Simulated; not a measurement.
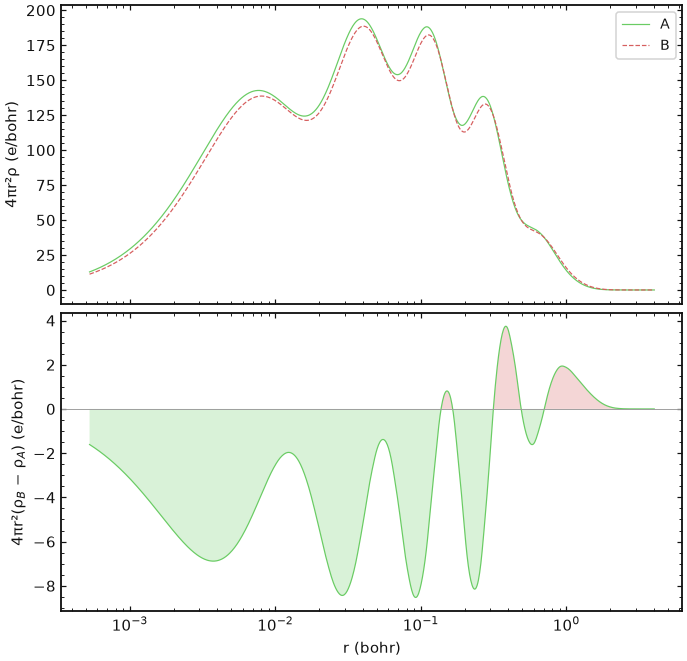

Two nuclei with the same 80 electrons, [Xe] 4f14 5d10 6s2, were computed: Am¹⁵⁺; Bk¹⁷⁺. Computed with the in-house radial solver: scalar-relativistic Kohn-Sham, LDA (Slater exchange, Perdew-Wang correlation), spin-unpolarised, spherical densities, finite nucleus.

The plot shows both radial densities and the radial density of run B less that of run A; on the logarithmic r axis, areas aren't charges.

Question: Assign A and B and describe the change of the density.

Answer: A is Bk¹⁷⁺; B is Am¹⁵⁺. B holds 1.6 electrons more than A where the difference is positive (most at r = 0.39 bohr) and 1.6 electrons fewer where it is negative (most at r = 0.092 bohr), with no net change. The larger nuclear charge draws every shell in.

Of two timed runs behind this, the shorter took 5.3 s of wall time and the longer 8.1 s, on one thread (processor not recorded).
